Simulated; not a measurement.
**Thickness series of a ZrB2/Be2C/TiC junction**

How fast does the current through ZrB2/Be2C/TiC fall with each added layer? The lower electrode is ZrB2 AlB2(0001), the upper one TiC rock salt(111); the barrier is Be2C fluorite(111) (whole trilayers). In the first transport cell, after relaxation, the nearest pair of electrode and barrier is B–C at 1.84 Å, along the normal, at the lower face and C–Be at 1.81 Å, along the normal, at the upper one. All share a net of side 3.18 Å, which strains the lower electrode by +0.0 %, the upper one by +3.9 % and the barrier by +3.9 %, against typed lattice constants near PBE's. The first steps treat the bulk electrodes alone.

Calculated with an electronic-structure code; PBE DFT, plane waves, PAW files, in the first sound run; inputs show where later runs differ.

### 1. Starting point

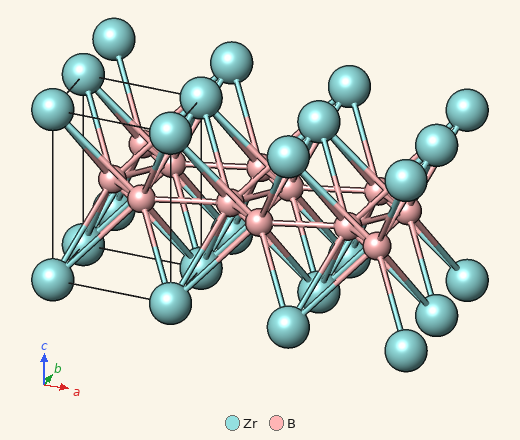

The cell as given, slightly off an axis (zirconium light teal, boron pink). 3×2×1 cells are drawn. Some periodic images of atoms are drawn too.

### 2. The strained electrode, 3 atoms, electrode ZrB2 AlB2(0001)

The electrode is held to the junction's net and relaxed along the normal; its spacing is used for the ideal lead layers.

input.yaml

```yaml
crystal:
  lattice:
    - [3.18, 0.0, 0.0]
    - [-1.59, 2.753960784, 0.0]
    - [0.0, 0.0, 3.55]
  atoms:
    - { symbol: Zr, position: [0.0, 0.0, 0.0] }
    - { symbol: B, position: [0.3333333333, 0.6666666667, 0.5] }
    - { symbol: B, position: [0.6666666667, 0.3333333333, 0.5] }
kpoints:
  mp_grid: { grid: [12, 12, 9] }
scf:
  occupations: { method: fermi_dirac, width: 0.1 }
  max_iter: 150
hamiltonian:
  xc: pbe
relax:
  f_tol: 0.01
  max_steps: 40
  cell: { fix: [a, b, angles] }
```

The run is started by

```sh
$ dft run input.yaml --threads 4 --pin off --max-ram 10240MiB --backend cpu --events-out ev --progress --plain --runs-dir out
```

Numbers of over 12 decimals in the logs are rounded to 6 here.

The program printed:

```text
Engine: dft, aarch64-unknown-linux-gnu
Pseudopotentials: kind: paw
Pseudopotential: Zr, paw, valence charge 12, recommended cutoff 420 eV (normal), Zr.paw
Pseudopotential: B, paw, valence charge 3, recommended cutoff 420 eV (normal), B.paw
Functional definition: PBE
  parameter kappa = 0.804
  parameter beta = 0.066725
  exchange = pbe_x(kappa = kappa, mu = beta*pi^2/3)
  correlation = pbe_c(beta = beta)
Crystal: 3 atoms, lattice volume = 31.089 Å³
Basis set: ecut = 420 eV, 575 PW (Γ), exchange–correlation on 48×48×48 points (8 copies of the dense FFT grid, shifted against one another)
Bands: 13, of which v1, the nominal top of the filled ones, is band 9 counted from 1 (8 counted from 0)
Symmetry: 24 space group operations
Space group: P6/mmm (ITA 191), of the structure as read, at distance tolerance 3.1e-5 Å
k-points: 95 of 1296
Non-local potential: Zr, projectors of the file, l = 0: 3, l = 1: 2, l = 2: 2, l = 3: 2
Non-local potential: B, projectors of the file, l = 0: 2, l = 1: 2, l = 2: 1
PAW form: soft (Blöchl's): semilocal exchange-correlation on the pseudo side does not see the compensation charge
PAW one-centre angular grid: Zr, 590 points (default); XC on 64 Gauss nodes
PAW one-centre angular grid: B, 110 points (default); XC on 64 Gauss nodes
Initial density: superposition of atomic densities (neutral atoms: chi_scale 0, normalization atom), corrected by the library's trained network
Initial wavefunctions: pseudopotential atomic-orbital guess
Functional: x = pbe(κ = 0.804, μ = 0.219515), c = pbe(β = 0.066725)
SCF iter   1: F=—  HF=-4498.726745 eV  |F-HF|=—  |Δ(HF+E_count)|=         —  Δρ=1.50e-3  dr2=5.46e-4  ethr=1.77e-3  ⟨swp⟩=4.8  Hψ=5998  notcnv=0
preconditioner: auto → none  [metal: Δε(μ)=0.144 eV  Ē_g=8.770 eV  σ=0.100 eV  W_gap=0.34  n_scr=8 (ndim 8)  ℏωp=21.1 eV  f_vac=0.000  D(μ)=0.23/eV (n_scr^D=0)  sad-step TF]
SCF iter   2: F=—  HF=-4498.726725 eV  |F-HF|=—  |Δ(HF+E_count)|=   1.99e-5  Δρ=8.94e-4  dr2=2.85e-4  ethr=3.03e-6  ⟨swp⟩=2.1  Hψ=2708  notcnv=0
SCF iter   3: F=—  HF=-4498.726720 eV  |F-HF|=—  |Δ(HF+E_count)|=   5.58e-6  Δρ=3.63e-4  dr2=3.68e-5  ethr=1.58e-6  ⟨swp⟩=2.0  Hψ=1718  notcnv=0
SCF iter   4: F=—  HF=-4498.726723 eV  |F-HF|=—  |Δ(HF+E_count)|=   3.34e-6  Δρ=1.15e-4  dr2=2.47e-6  ethr=2.04e-7  ⟨swp⟩=2.9  Hψ=2104  notcnv=0
SCF iter   5: F=—  HF=-4498.726723 eV  |F-HF|=—  |Δ(HF+E_count)|=   4.58e-7  Δρ=6.86e-5  dr2=1.04e-6  ethr=1.37e-8  ⟨swp⟩=2.0  Hψ=2109  notcnv=0
SCF iter   6: F=—  HF=-4498.726722 eV  |F-HF|=—  |Δ(HF+E_count)|=   3.74e-7  Δρ=2.47e-5  dr2=1.31e-7  ethr=5.77e-9  ⟨swp⟩=2.7  Hψ=2090  notcnv=0
SCF iter   7: F=-4498.726722 eV  HF=-4498.726722 eV  |F-HF|=7.87e-9  |Δ(HF+E_count)|=   4.80e-8  Δρ=7.18e-6  dr2=1.03e-8  ethr=5.56e-10  ⟨swp⟩=4.0  Hψ=3566  notcnv=0
SCF 1 converged in 7 iterations: F = -4498.726722 eV  dr2 = 1.03e-8
  greatest PAW one-centre occupation: 0.996 electrons in one spin orbital (limit 2), on the Zr atom at site 0 (counted from 0), in its partial waves of l = 0
relax step   1: F+E_penalty+E_count = -4498.72672221 eV  Δ(F+E_penalty+E_count) = +0.000e0 eV  max|allowed force component| = 2.961e-16 eV/Å  Δτ_max = 0.0000 Å  P = -1.836 GPa  Ω = 31.089 Å³  fix = [a, b, alpha, beta, gamma]  reactions: a -2.007, b -2.007 GPa  (7 SCF iters, dr2 threshold 1.00e-7 eV, accepted)
Crystal: 3 atoms, lattice volume = 30.880 Å³
Initial density: handed on by an earlier stage of this run
Initial wavefunctions: those handed on with the density
iter 1 solved again at ethr=1.15e-6 eV; its pass at ethr=3.10e-3 eV (dr2=2.08e-4 eV) is discarded
SCF iter   1: F=—  HF=-4498.727080 eV  |F-HF|=—  |Δ(HF+E_count)|=         —  Δρ=6.66e-4  dr2=2.12e-4  ethr=1.15e-6  ⟨swp⟩=2.0  Hψ=8232  notcnv=0
preconditioner: auto → none  [metal: Δε(μ)=0.161 eV  Ē_g=8.834 eV  σ=0.100 eV  W_gap=0.37  n_scr=8 (ndim 8)  ℏωp=21.1 eV  f_vac=0.000  D(μ)=0.23/eV (n_scr^D=0)]
SCF iter   2: F=—  HF=-4498.727038 eV  |F-HF|=—  |Δ(HF+E_count)|=   4.19e-5  Δρ=3.05e-4  dr2=3.91e-5  ethr=1.15e-6  ⟨swp⟩=2.0  Hψ=1721  notcnv=0
SCF iter   3: F=—  HF=-4498.727028 eV  |F-HF|=—  |Δ(HF+E_count)|=   1.04e-5  Δρ=1.34e-4  dr2=3.08e-6  ethr=2.17e-7  ⟨swp⟩=2.1  Hψ=1729  notcnv=0
SCF iter   4: F=-4498.727027 eV  HF=-4498.727027 eV  |F-HF|=1.17e-9  |Δ(HF+E_count)|=   3.31e-7  Δρ=3.89e-5  dr2=1.84e-7  ethr=1.67e-9  ⟨swp⟩=2.8  Hψ=4581  notcnv=0
SCF 2 converged in 4 iterations: F = -4498.727027 eV  dr2 = 1.84e-7
relax step   2: F+E_penalty+E_count = -4498.72702720 eV  Δ(F+E_penalty+E_count) = -3.050e-4 eV  max|allowed force component| = 1.665e-16 eV/Å  Δτ_max = 0.0000 Å  P = -0.335 GPa  Ω = 30.880 Å³  energy of the carried Pulay correction = +2.638e-4 eV  fix = [a, b, alpha, beta, gamma]  reactions: a -1.225, b -1.225 GPa  (4 SCF iters, dr2 threshold 3.00e-7 eV, accepted)
Crystal: 3 atoms, lattice volume = 30.983 Å³
iter 1 solved again at ethr=2.67e-7 eV; its pass at ethr=3.10e-3 eV (dr2=4.81e-5 eV) is discarded
SCF iter   1: F=—  HF=-4498.727358 eV  |F-HF|=—  |Δ(HF+E_count)|=         —  Δρ=3.03e-4  dr2=4.91e-5  ethr=2.67e-7  ⟨swp⟩=2.1  Hψ=8020  notcnv=0
preconditioner: auto → none  [metal: Δε(μ)=0.154 eV  Ē_g=8.802 eV  σ=0.100 eV  W_gap=0.36  n_scr=8 (ndim 8)  ℏωp=21.1 eV  f_vac=0.000  D(μ)=0.23/eV (n_scr^D=0)]
SCF iter   2: F=—  HF=-4498.727357 eV  |F-HF|=—  |Δ(HF+E_count)|=   9.65e-7  Δρ=9.48e-5  dr2=2.74e-6  ethr=2.67e-7  ⟨swp⟩=2.5  Hψ=1790  notcnv=0
iter 3 did not close the SCF: its close was put off for the readings that it lacked (scf_convergence_deferred on its scf_iter line)
SCF iter   3: F=-4498.727356 eV  HF=-4498.727356 eV  |F-HF|=5.27e-9  |Δ(HF+E_count)|=   7.07e-7  Δρ=2.31e-5  dr2=7.07e-8  ethr=1.52e-8  ⟨swp⟩=2.3  Hψ=1659  notcnv=0
iter 4 did not close the SCF: its close was put off for the readings that it lacked (scf_convergence_deferred on its scf_iter line)
SCF iter   4: F=-4498.727356 eV  HF=-4498.727356 eV  |F-HF|=1.82e-12  |Δ(HF+E_count)|=  6.64e-10  Δρ=1.69e-6  dr2=4.46e-10  ethr=3.93e-10  ⟨swp⟩=2.2  Hψ=1742  notcnv=0
iter 5 did not close the SCF: its close was put off for the readings that it lacked (scf_convergence_deferred on its scf_iter line)
SCF iter   5: F=-4498.727356 eV  HF=-4498.727356 eV  |F-HF|=2.73e-12  |Δ(HF+E_count)|=  1.04e-10  Δρ=2.17e-7  dr2=4.18e-12  ethr=2.48e-12  ⟨swp⟩=2.5  Hψ=2043  notcnv=0
SCF iter   6: F=-4498.727356 eV  HF=-4498.727356 eV  |F-HF|=0.00e0  |Δ(HF+E_count)|=  4.55e-12  Δρ=1.66e-8  dr2=5.56e-14  ethr=1.00e-12  ⟨swp⟩=1.0  Hψ=2850  notcnv=0
SCF 3 converged in 6 iterations: F = -4498.727356 eV  dr2 = 5.56e-14
relax step   3: F+E_penalty+E_count = -4498.72735644 eV  Δ(F+E_penalty+E_count) = -3.292e-4 eV  max|allowed force component| = 3.269e-16 eV/Å  Δτ_max = 0.0000 Å  P = -1.081 GPa  Ω = 30.983 Å³  energy of the carried Pulay correction = +1.338e-4 eV  fix = [a, b, alpha, beta, gamma]  reactions: a -1.615, b -1.615 GPa  (6 SCF iters, dr2 threshold 3.00e-7 eV, accepted)
Initial wavefunctions: pseudopotential atomic-orbital guess (no wavefunctions were taken with the density)
iter 1 solved again at ethr=5.88e-8 eV; its pass at ethr=3.10e-3 eV (dr2=1.06e-5 eV) is discarded
SCF iter   1: F=—  HF=-4498.727211 eV  |F-HF|=—  |Δ(HF+E_count)|=         —  Δρ=1.09e-5  dr2=4.24e-9  ethr=5.88e-8  ⟨swp⟩=3.1  Hψ=9530  notcnv=0
preconditioner: auto → none  [metal: Δε(μ)=0.153 eV  Ē_g=8.804 eV  σ=0.100 eV  W_gap=0.36  n_scr=8 (ndim 8)  ℏωp=21.1 eV  f_vac=0.000  D(μ)=0.23/eV (n_scr^D=0)]
SCF iter   2: F=—  HF=-4498.727224 eV  |F-HF|=—  |Δ(HF+E_count)|=   1.30e-5  Δρ=5.59e-6  dr2=1.03e-9  ethr=2.35e-11  ⟨swp⟩=2.2  Hψ=2134  notcnv=0
SCF iter   3: F=—  HF=-4498.727224 eV  |F-HF|=—  |Δ(HF+E_count)|=   6.71e-9  Δρ=1.03e-6  dr2=7.23e-11  ethr=5.74e-12  ⟨swp⟩=2.0  Hψ=1721  notcnv=0
iter 4 did not close the SCF: its close was put off for the readings that it lacked (scf_convergence_deferred on its scf_iter line)
SCF iter   4: F=-4498.727224 eV  HF=-4498.727224 eV  |F-HF|=3.64e-12  |Δ(HF+E_count)|=  1.96e-10  Δρ=1.21e-7  dr2=3.66e-12  ethr=1.00e-12  ⟨swp⟩=2.2  Hψ=2071  notcnv=0
iter 5 did not close the SCF: its close was put off for the readings that it lacked (scf_convergence_deferred on its scf_iter line)
SCF iter   5: F=-4498.727224 eV  HF=-4498.727224 eV  |F-HF|=1.82e-12  |Δ(HF+E_count)|=  9.09e-13  Δρ=1.19e-8  dr2=3.95e-14  ethr=1.00e-12  ⟨swp⟩=1.0  Hψ=1235  notcnv=0
iter 6 did not close the SCF: its close was put off for the readings that it lacked (scf_convergence_deferred on its scf_iter line)
SCF iter   6: F=-4498.727224 eV  HF=-4498.727224 eV  |F-HF|=9.09e-13  |Δ(HF+E_count)|=  9.09e-13  Δρ=2.68e-9  dr2=1.91e-15  ethr=1.00e-12  ⟨swp⟩=1.0  Hψ=1235  notcnv=0
iter 7 did not close the SCF: its close was put off for the readings that it lacked (scf_convergence_deferred on its scf_iter line)
SCF iter   7: F=-4498.727224 eV  HF=-4498.727224 eV  |F-HF|=9.09e-13  |Δ(HF+E_count)|=    0.00e0  Δρ=4.99e-10  dr2=2.42e-17  ethr=1.00e-12  ⟨swp⟩=1.0  Hψ=1235  notcnv=0
SCF iter   8: F=-4498.727224 eV  HF=-4498.727224 eV  |F-HF|=9.09e-13  |Δ(HF+E_count)|=  9.09e-13  Δρ=1.51e-10  dr2=4.25e-18  ethr=1.00e-12  ⟨swp⟩=1.8  Hψ=3140  notcnv=0
SCF 4 converged in 8 iterations: F = -4498.727224 eV  dr2 = 4.25e-18
relax step   4: F+E_penalty+E_count = -4498.72722377 eV  Δ(F+E_penalty+E_count) = +1.327e-4 eV  max|allowed force component| = 2.035e-16 eV/Å  Δτ_max = 0.0000 Å  P = -1.086 GPa  Ω = 30.983 Å³  fix = [a, b, alpha, beta, gamma]  reactions: a -1.618, b -1.618 GPa  stress off target by 2.17e-2 GPa on what of the cell is left free  SCF on the basis re-selected at this cell (its energy is not comparable with the rows above)  (8 SCF iters)
basis re-selected at this cell: Δ(F+E_penalty+E_count) = +1.327e-4 eV, ΔP = -0.005 GPa vs the last step (what re-selecting the basis moved, of the pressure what is left beyond the Pulay correction that the steps carried, after the strain that the cell walked since its last selection, with what the two solves' SCF thresholds leave and, on support functions, any second-order correction that the steps lacked; it is no m [...]
SCF converged after 8 iterations
Free energy (F): -4498.727224 eV
Harris-Foulkes:  -4498.727224 eV  (|F-HF|=9.09e-13)
Internal energy: -4498.719223 eV  (E = F + TS)
E sigma→0 (E₀):  -4498.723224 eV
Entropy (-TS):   -0.008000 eV (-2.667 meV/atom)
Fermi energy:    15.699853 eV
--- Per-component energies (eV) ---
  E_band       = -27.520157
  E_kinetic    = 434.470826
  E_local      = -560.336903  (includes V_loc(G=0)·N_el)
  E_nonlocal   = 100.503622
  E_hartree    = 177.065698
  E_xc         = -228.726403
  E_vxc        = -271.048317  (∫ρ·V_xc dr)
  E_paw        = -3110.853362  (= ΣΔE_a)
  E_vpaw       = -85.240799  (= ΣTr[D̂ρ^β])
  E_aug_tail   = 0.000017  (compensation charges beyond the density's cutoff)
  E_ewald      = -1310.842718
  E_smearing   = -0.008000  (= −TS)
  E_closure    = -0.000000  (closes the sum)
  Σ components = -4498.727224   (vs F -4498.727224, Δ=0.00e0)
--- Forces (eV/Å), atoms counted from 1 ---
  atom   1  Zr     0.00000000    -0.00000000     0.00000000
  atom   2  B      0.00000000    -0.00000000    -0.00000000
  atom   3  B      0.00000000     0.00000000     0.00000000
  max |Σ_I F_I| component: 7.89e-31 eV/Å
--- Stress (GPa, compression-positive) ---
       -1.617560       0.000000       0.000000
        0.000000      -1.617560      -0.000000
        0.000000      -0.000000      -0.021744
  P = ⅓ Tr σ = -1.0856 GPa (-10.856 kbar)
--- Relaxed structure (3 steps of the walk, 3 accepted, 1 SCFs on fresh bases) ---
  F+E_penalty+E_count = -4498.72722377 eV   max|allowed force component| = 2.035e-16 eV/Å   (the final SCF, on the basis selected at the relaxed cell)
  cell:  # Å, volume = 30.9832 Å³
    - [3.180000, 0, 0]
    - [-1.590000, 2.753961, 0]
    - [0, 0, 3.537871]
  atoms:
    - { symbol: Zr, position: [0, 0, 0] }
    - { symbol: B, position: [0.333333, 0.666667, 0.5] }
    - { symbol: B, position: [0.666667, 0.333333, 0.5] }
```

It took 2 s on 4 threads of Arm Neoverse V2, shared host; peak memory 0.35 GiB; 6.7 s of CPU time.

Step by step:

| step | energy less that of the first step (eV) | largest force component (eV/Å) | pressure (GPa) | volume (Å³) |
| --- | --- | --- | --- | --- |
| 1 | 0.0000 | 0.0000 | -1.84 | 31.09 |
| 2 | -0.0003 | 0.0000 | -0.33 | 30.88 |
| 3 | -0.0006 | 0.0000 | -1.08 | 30.98 |
| 4* | -0.0005 | 0.0000 | -1.09 | 30.98 |

Relaxation steps marked * repeat the geometry before them on a plane-wave basis chosen anew for their cell, so energy and pressure can jump there.

Forces are held to the 24 operations that the run works with; a distortion that breaks them can't arise in this run.

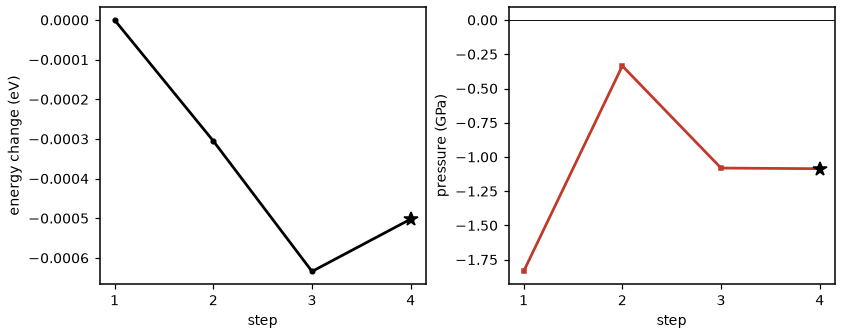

Energy and pressure along the relaxation. Stars mark steps on a basis chosen anew.

| conventional cell, symmetrised | before | after | change |
| --- | --- | --- | --- |
| a (Å) | 3.180 | 3.180 | -0.0 % |
| b (Å) | 3.180 | 3.180 | -0.0 % |
| c (Å) | 3.550 | 3.538 | -0.3 % |
| volume (Å³/atom) | 10.36 | 10.33 | -0.3 % |

The relaxed structure:

```xyz
3
Lattice="3.1800 0.0000 0.0000 -1.5900 2.7540 0.0000 0.0000 0.0000 3.5379" Properties=species:S:1:pos:R:3 pbc="T T T"
Zr    0.0000    0.0000    0.0000
B     0.0000    1.8360    1.7689
B     1.5900    0.9180    1.7689
```

Numbers from this step:

* free energy: -4498.7272 eV
* Fermi energy: 15.70 eV
* pressure: -1.086 GPa

[end of part 1 of 7]

[Logs are printed without paths, hosts, clocks, repeated set-up lines and the standing remarks that a program may print on its own settings, such as how far it seeks lower states.]

[Hosts, paths, dates, database ids (printed as entryN), source tags and the programs' standing remarks are cut or masked in the printed files.]
